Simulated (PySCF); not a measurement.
# Si₃PH₈Cl: geometry relaxation

The run: geometry relaxation of Si₃PH₈Cl, SMILES [SiH3]P[SiH]([SiH3])Cl. Method and program: PBE0-D3(BJ)/def2-SVP geometry optimisation, gas phase (PySCF 2.14.0).

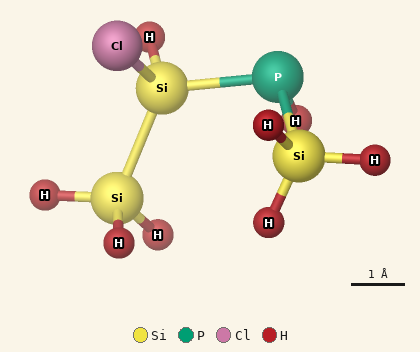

Figure 1. The starting structure (ball-and-stick view, seen at a tilt).

Input
```
{"job": {"xc": "PBE0", "basis": "def2-SVP", "d3": "d3bj", "grid": 2, "kind": "geom", "shake": 0.01}, "charge": 0, "multiplicity": 1}
Si    -1.301038    -0.680920    -0.135032
Si    -0.021075    -0.639316    -2.075359
P     -1.001077     0.940024     1.391160
Si     1.248034     0.825563     1.781193
Cl    -1.064433    -2.418635     0.848975
H     -2.771889    -0.572982    -0.398296
H     -0.522603    -1.566016    -3.078222
H      0.001665     0.708387    -2.678074
H      1.381214    -0.992464    -1.804339
H     -0.916396     1.962691     0.486338
H      1.993264     0.821790     0.555264
H      1.560563     1.996454     2.596679
H      1.423981    -0.401949     2.517116
```

The first line tells a small driver script what to run in PySCF; the rest is the geometry in Å.

Run on 1 CPU thread, shared host.

Command:
```bash
OMP_NUM_THREADS=1 python <driver script> task.json out
```

The program's output
```
step   0  E = -1673.72031915  max force = 0.028470
step   1  E = -1673.72956720  max force = 0.008372
step   2  E = -1673.73001011  max force = 0.004694
step   3  E = -1673.73009881  max force = 0.001015
step   4  E = -1673.73010654  max force = 0.000229
optimisation converged
```

Trajectory as extended XYZ (Å, eV, eV/Å), 5 frames, from step=0 to step=4
```
13
Properties=species:S:1:pos:R:3:forces:R:3 step=0 energy=-45544.24969
Si   -1.3010   -0.6809   -0.1350   -0.6677   1.2088  -0.2404
Si   -0.0211   -0.6393   -2.0754    0.2095   0.2770   0.1757
P    -1.0011    0.9400    1.3912    0.2204  -0.8800   1.1111
Si    1.2480    0.8256    1.7812   -1.4640   0.2498   0.0351
Cl   -1.0644   -2.4186    0.8490    0.3553  -1.3342   0.6267
H    -2.7719   -0.5730   -0.3983    0.0868   0.0041  -0.2883
H    -0.5226   -1.5660   -3.0782   -0.3632  -0.5459  -0.4773
H     0.0017    0.7084   -2.6781   -0.1265   0.4002  -0.0575
H     1.3812   -0.9925   -1.8043    0.4007  -0.1529   0.2368
H    -0.9164    1.9627    0.4863    0.0384   1.1393  -1.0107
H     1.9933    0.8218    0.5553    0.7584  -0.0054  -0.9642
H     1.5606    1.9965    2.5967    0.2564   0.4537   0.3332
H     1.4240   -0.4019    2.5171    0.2956  -0.8145   0.5198
13
Properties=species:S:1:pos:R:3:forces:R:3 step=1 energy=-45544.50135
Si   -1.6275   -0.9634   -0.3120    0.1557  -0.4305   0.0644
Si   -0.2103   -0.9662   -2.1886   -0.0352   0.0944   0.0723
P    -1.3296    0.6547    1.2336    0.0277   0.1528  -0.1263
Si    0.9061    0.4363    1.5337    0.0573   0.1031   0.1572
Cl   -1.3007   -2.8082    0.6631   -0.0859   0.4215  -0.1770
H    -3.0542   -0.9117   -0.7472   -0.0311  -0.0177   0.0241
H    -0.7212   -1.9332   -3.2072   -0.0017  -0.0009   0.0175
H    -0.2180    0.4154   -2.7687    0.0414  -0.0410  -0.0239
H     1.1813   -1.3422   -1.7956   -0.0397   0.0156  -0.0040
H    -1.2416    1.7246    0.2676   -0.0002  -0.2107   0.1433
H     1.7182    0.4214    0.2851   -0.0135  -0.0053  -0.1308
H     1.3470    1.5986    2.3663   -0.0275  -0.0272  -0.0301
H     1.1549   -0.8230    2.2870   -0.0473  -0.0542   0.0133
13
Properties=species:S:1:pos:R:3:forces:R:3 step=2 energy=-45544.51340
Si   -1.6272   -0.9616   -0.3102    0.0540  -0.2414   0.0642
Si   -0.2034   -0.9505   -2.1751   -0.0265   0.0552   0.0130
P    -1.3322    0.6533    1.2384   -0.0242   0.0379  -0.0174
Si    0.9028    0.4289    1.5236    0.0503   0.0163   0.0467
Cl   -1.2968   -2.7866    0.6700   -0.0416   0.1985  -0.0979
H    -3.0571   -0.9195   -0.7404   -0.0021  -0.0064   0.0108
H    -0.7034   -1.9264   -3.1898   -0.0031  -0.0078   0.0010
H    -0.2015    0.4232   -2.7694    0.0206  -0.0109  -0.0154
H     1.1835   -1.3210   -1.7696   -0.0005  -0.0048   0.0025
H    -1.2414    1.7066    0.2704    0.0055  -0.0249   0.0211
H     1.6843    0.4023    0.2498   -0.0209  -0.0006  -0.0135
H     1.3584    1.5910    2.3438    0.0010  -0.0072  -0.0086
H     1.1383   -0.8365    2.2757   -0.0124  -0.0041  -0.0066
13
Properties=species:S:1:pos:R:3:forces:R:3 step=3 energy=-45544.51581
Si   -1.6251   -0.9633   -0.3107    0.0073  -0.0522   0.0338
Si   -0.2034   -0.9430   -2.1755   -0.0069   0.0203  -0.0102
P    -1.3340    0.6533    1.2404   -0.0211  -0.0063   0.0103
Si    0.9024    0.4275    1.5275   -0.0008  -0.0098  -0.0060
Cl   -1.2925   -2.7758    0.6673   -0.0022   0.0256  -0.0207
H    -3.0567   -0.9268   -0.7358    0.0005   0.0027   0.0003
H    -0.7021   -1.9253   -3.1853   -0.0016  -0.0029  -0.0010
H    -0.1923    0.4251   -2.7813    0.0045  -0.0013  -0.0027
H     1.1819   -1.3155   -1.7665    0.0050  -0.0069   0.0027
H    -1.2396    1.7030    0.2731    0.0075   0.0263  -0.0156
H     1.6696    0.3975    0.2444   -0.0017   0.0003   0.0106
H     1.3658    1.5880    2.3439    0.0052   0.0008   0.0018
H     1.1306   -0.8415    2.2757    0.0044   0.0034  -0.0033
13
Properties=species:S:1:pos:R:3:forces:R:3 step=4 energy=-45544.51602
Si   -1.6237   -0.9643   -0.3105   -0.0006  -0.0082   0.0118
Si   -0.2044   -0.9410   -2.1777   -0.0008   0.0075  -0.0057
P    -1.3352    0.6546    1.2396   -0.0096   0.0016   0.0026
Si    0.9011    0.4268    1.5302   -0.0070  -0.0054  -0.0046
Cl   -1.2883   -2.7752    0.6652    0.0037  -0.0011  -0.0042
H    -3.0557   -0.9289   -0.7343    0.0004   0.0002  -0.0001
H    -0.7046   -1.9243   -3.1860   -0.0010   0.0001  -0.0005
H    -0.1914    0.4260   -2.7855    0.0014   0.0002   0.0004
H     1.1809   -1.3156   -1.7694    0.0010  -0.0036   0.0007
H    -1.2379    1.7053    0.2725    0.0054   0.0076  -0.0056
H     1.6692    0.3962    0.2481    0.0016   0.0000   0.0041
H     1.3662    1.5863    2.3470    0.0024   0.0003   0.0018
H     1.1280   -0.8427    2.2778    0.0032   0.0009  -0.0006
```

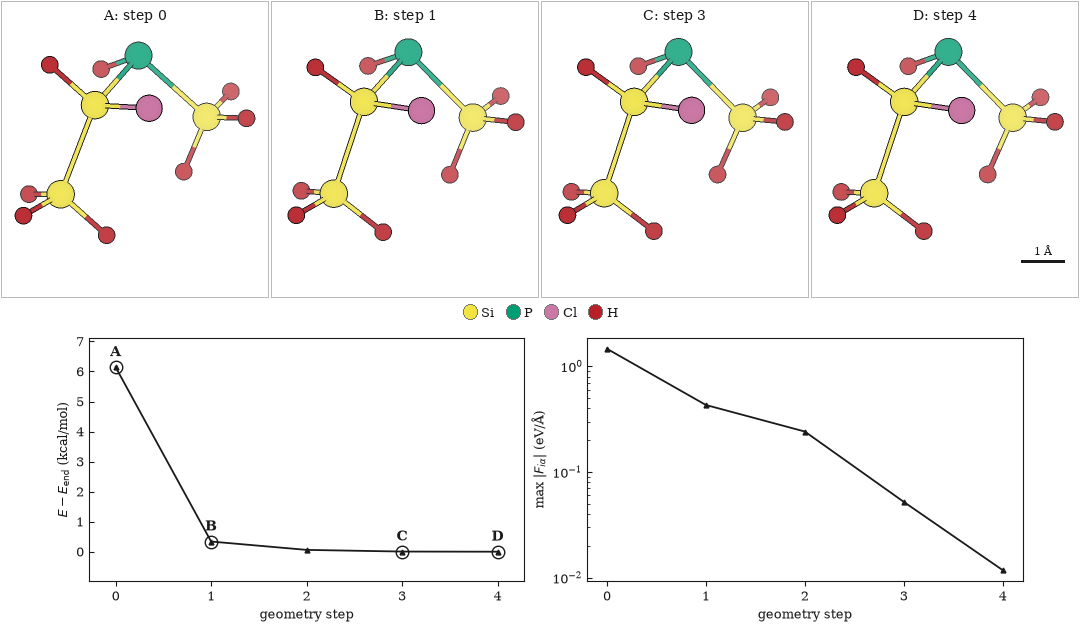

Figure 2. Frames of the relaxation (ball-and-stick view, seen at a tilt) above the curves, on which the letters mark them (steps are counted from 0).

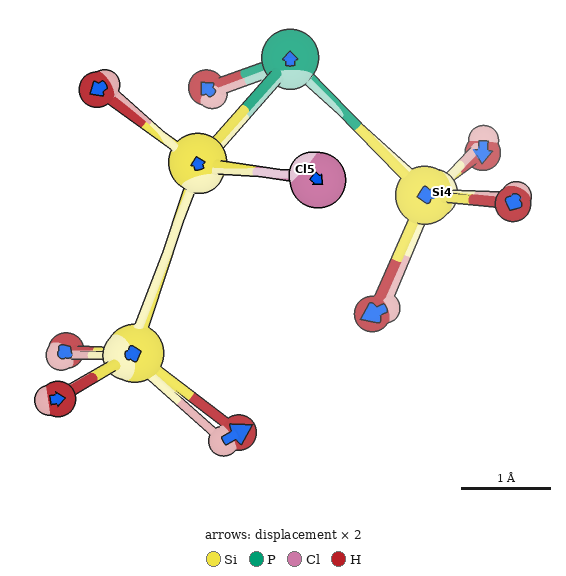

Figure 3. Start (faint) and end (solid) with the displacements as blue arrows, magnified 2 times (ball-and-stick view, seen at a tilt). The two geometries are laid on each other by the best rigid fit. The atom that moves furthest after the best rigid fit is H9 (0.20 Å). By element the largest moves are H 0.20 Å, Si 0.12 Å, P 0.09 Å, Cl 0.08 Å. Among the contacts that change: Si1–Cl5 2.011 → 2.084 Å, P3–H10 1.368 → 1.431 Å, Si4–H11 1.435 → 1.495 Å, Si4–H13 1.442 → 1.491 Å. Among the angles that change: P3–Si1–H6 101.4° → 107.5°, Si2–Si1–Cl5 111.0° → 106.5°, Si1–P3–Si4 102.2° → 98.2°. The energy falls by 6.14 kcal/mol in 4 geometry steps. Largest force component: 1.5 eV/Å at the start, 0.012 eV/Å at the end. (Atoms are counted from 1 in the order of the input.)

Key numbers

```json
{"quantity": "outcome", "value": "converged"}
{"quantity": "total energy", "value": "−1673.730107 hartree"}
{"quantity": "dipole moment", "value": "1.80 D"}
{"quantity": "point group", "value": "C1"}
{"quantity": "wall time", "value": "48 s"}
{"quantity": "peak memory", "value": "0.67 GiB"}
```

Hardware: one thread of Arm Neoverse V1. The machine was shared with other jobs.
